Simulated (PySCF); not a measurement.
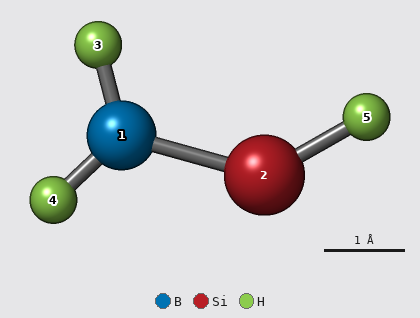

*The structure (ball-and-stick view, seen on its broad side; atoms are numbered from 1 in the order of the input).*

Bond lengths as drawn: B–H 1.18 Å, B–Si 1.88 Å and H–Si 1.48 Å.

## BSiH3: single-point calculation

BSiH3, multiplicity 3, SMILES B[SiH], computed with RPA/STO-3G, UHF (PySCF 2.14.0).

The geometry comes from this level: GFN2-xTB.

Input file (input.py)
```python
from pyscf import gto, scf
from pyscf.gw.urpa import URPA

mol = gto.Mole()
mol.atom = '''
B     -0.206730    -0.708170     0.126670
Si     0.760780     0.829450    -0.350440
H     -1.303690    -0.620750     0.549520
H      0.263590    -1.779740     0.010050
H      0.486040     2.279200    -0.335800
'''
mol.max_memory = 1860
mol.basis = 'sto-3g'
mol.spin = 2
mol.verbose = 3
mol.build()

mf = scf.UHF(mol)
mf.conv_tol = 1e-10
mf.kernel()
if not mf.converged:
    mf = mf.newton().run(mf.mo_coeff, mf.mo_occ)

rpa = URPA(mf, frozen=6)
rpa.kernel()
e_exx = mf.e_tot
e_final = e_exx + rpa.e_corr
print(f'total energy: {e_final:.8f} hartree')
```

Launch command:
```bash
OMP_NUM_THREADS=1 python input.py
```

Log
```
WARN: HOMO -0.0280457781080502 >= LUMO -0.0338678493096932

converged SCF energy = -311.594368010742  <S^2> = 2.0036859  2S+1 = 3.0024562
E(URPA) = -311.529079801183  E_corr = -0.0871073610182195  E_hf = -311.441972440165
total energy: -311.68147537 hartree
```

Results in brief

```tsv
quantity	value
outcome	converged
total energy	−311.681475 hartree
SCF energy	−311.594368 hartree
correlation energy	−0.087107 hartree
basis functions	17
⟨S²⟩	2.004
hardware	1 thread of Arm Neoverse V2, 24 GiB of memory available, shared host
wall time	0.64 s
peak memory	0.12 GiB
```
